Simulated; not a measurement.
# Rings in amorphous silicon

Amorphous silicon at 2.29 g/cm³. 72 atoms were melted at 3500 K with Tersoff's potential (1989) and cooled to 300 K at 20 K/ps, then annealed at 800 K for 20 ps, and the energy was minimised. The density was set from the start.

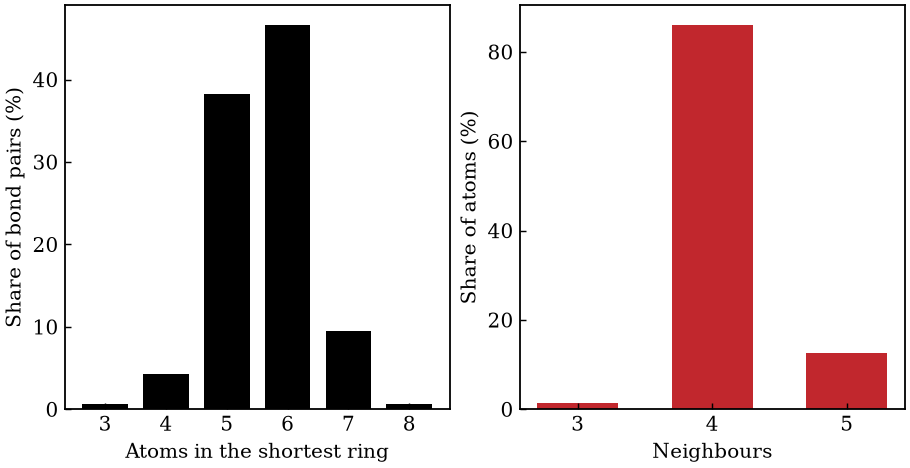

For every two bonds that meet at an atom, the left panel takes the smallest closed loop of bonds that runs through both. In crystalline silicon, germanium and diamond this is always a ring of six. Here 47 % of the pairs close in six atoms, 38 % in five and 9 % in seven. 86 % of the atoms have four neighbours, 12 % five and 1 % three. Odd rings can't occur in a diamond lattice, so they measure how far the network is from a crystal.

Unless a measurement is named, the values are calculated.

Cost of the run (SCF, PBE, Si, 72 atoms, k-mesh 1×1×1, cutoff 420 eV): 6 s of wall time on 4 threads of Intel Xeon Platinum 8488C (Sapphire Rapids), shared host.
